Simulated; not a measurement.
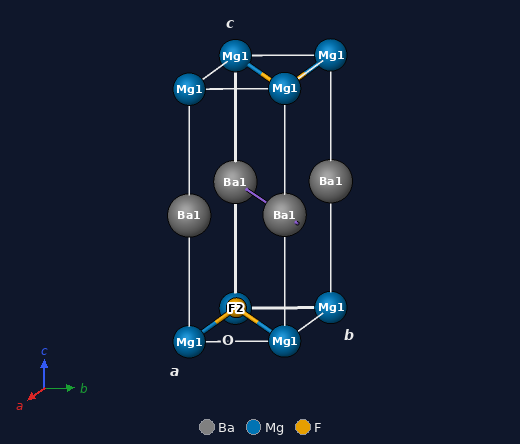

The coloured rod is the axis of a symmetry operation of the crystal. Crystal: BaMgF2, the geometry relaxed with DFT PBE, scalar-relativistic, plane waves, PAW; the starting structure was generated, so it need not be a known form of this composition. All values are computed from the atomic coordinates in the standard setting (tolerance 0.002 Å).

a = 3.353 Å, b = 3.353 Å, c = 9.691 Å, α = 90.00°, β = 90.00°, γ = 120.00°.

```tsv
atom	x	y	z
Ba1	0.0000	0.0000	0.5000
Mg1	0.0000	0.0000	0.0000
F1	0.3333	0.6667	0.9104
F2	0.6667	0.3333	0.0896
```

Take the operation x, y, z → y, x, −z+1.

What kind of operation is it, and where does it lie?

Answer. It is a 2-fold rotation, about the line along [1 1 0] through (1/2, 1/2, 1/2).

Onto which atom does it carry each atom (up to whole multiples of a, b and c)?

Answer. Ba1 → Ba1, Mg1 → Mg1, F1 → F2, F2 → F1.

What is the crystal's space group?

Answer. P-3m1 (No. 164).

The PBE cell relaxation behind this (4 atoms in its input) took 3.8 min of wall time on one thread of Intel Xeon Platinum 8259CL (Skylake/Cascade Lake), with a peak memory of 0.69 GiB. The host was shared, and the program was a development build.
